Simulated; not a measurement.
**ZrF (doublet): inputs that go wrong**

2 inputs are run for ZrF (doublet) as typed; the log has to tell whether the result can be used and what must change.

Computed with an electronic-structure code, Gaussian basis. Level: the settings change from run to run.

27 further runs of the same task are left out: 12 for a known fault of the program, 6 that didn't finish, 9 set aside as unsound or not needed.

**1. The geometry**

The geometry is a PBE0/def2-TZVP stationary point (not a proven minimum) of the parent state, kept for this charge and spin. No spin-orbit coupling is included. Elements past krypton take def2 core potentials.

2 atoms, charge 0, spin multiplicity 2.

Atoms are counted from 1 here; the program's logs count them from 0.

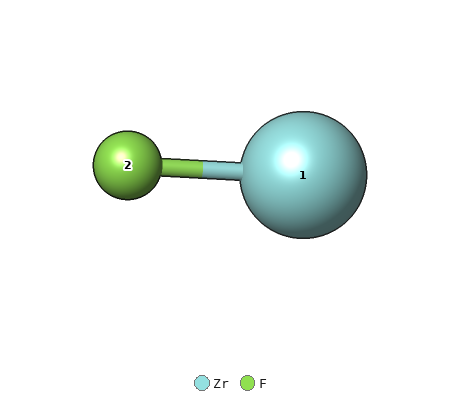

The geometry (zirconium light teal, fluorine green); atoms are numbered from 1 in the order of the file.

**2. Attempt 1**

in.yaml

```yaml
crystal:
  periodic: [false, false, false]
  atoms:
    - {symbol: Zr, position_ang: [0.000000, 0.000000, 0.000000]}
    - {symbol: F, position_ang: [0.000000, 0.000000, 1.888800]}
basis:
  gaussian: {orbitals: def2-SVP}
magnetization: {spin_polarized: false, initial_magnetization: 1}
correlation: {active_space: {window: {electrons: 3, orbitals: 3}, places: [1, 2]}}
accuracy: high
```

Command:

```sh
> dft run in.yaml --threads 1 --pin off --events-out ev --progress --plain --max-ram 2393MiB
```

Output:

```text
Error: invalid value for `correlation.active_space`: name one of window, places and ras
```

Wall time 0.03 s (1 thread of Arm Neoverse V1, shared host).

What is wrong: The run was refused. The active space is defined twice. Cure: keep one definition.

**3. Attempt 2**

in.yaml

```yaml
crystal:
  periodic: [false, false, false]
  atoms:
    - {symbol: Zr, position_ang: [0.000000, 0.000000, 0.000000]}
    - {symbol: F, position_ang: [0.000000, 0.000000, 1.888800]}
basis:
  gaussian: {orbitals: def2-mTZVP}
magnetization: {spin_polarized: true, initial_magnetization: 2}
hamiltonian: {xc: hf}
scf: {lower_state_search: off}
output: {forces: true, orbitals: {seedname: orbitals}}
```

Same command.

Output:

```text
Error: a molecule whose nuclei and cores have a total charge of 21 cannot have a net charge of 0 together with 2 unpaired electrons
```

Wall time 0.03 s (1 thread of Arm Neoverse V1, shared host).

**Diagnosis.** The run was refused. The number of unpaired electrons doesn't fit the electron count. Cure: make charge and initial_magnetization agree.

**4. How the runs ended**

| attempt | level | ended | cause | time |
| --- | --- | --- | --- | --- |
| 1 | CASSCF(3,3)/def2-SVP | refused | the active space is defined twice | 0.03 s |
| 2 | HF/def2-mTZVP | refused | the number of unpaired electrons doesn't fit the electron count | 0.03 s |

2 refused.
